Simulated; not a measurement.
# STM images of Pt(310)

Constant-current images of Pt(310), simulated with PBEsol, 16 × 10 k-points in the plane, at a sample bias of −1.2 V and +1.2 V. Heights count from the topmost atom.

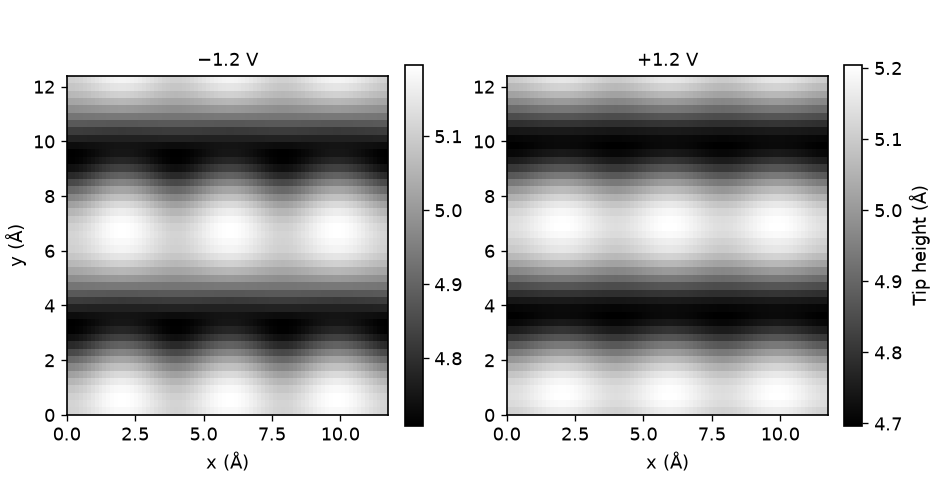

At −1.2 V, where electrons tunnel out of filled states of the sample, the tip stands highest 0.3 Å beside a Pt atom of the outermost layer, and its height varies by 0.49 Å. At +1.2 V, where electrons tunnel into empty states of the sample, the tip stands highest over a Pt atom of the outermost layer, and its height varies by 0.51 Å. The images rest on the density of states at the tip's centre (Tersoff–Hamann), without a real tip's shape or forces.

Measured cost: 2.4 min on 4 threads of Intel Xeon Platinum 8559C (Emerald Rapids), shared host (SCF and DOS, PBEsol, Pt, 15 atoms, k-mesh 16×10×1, cutoff 420 eV).
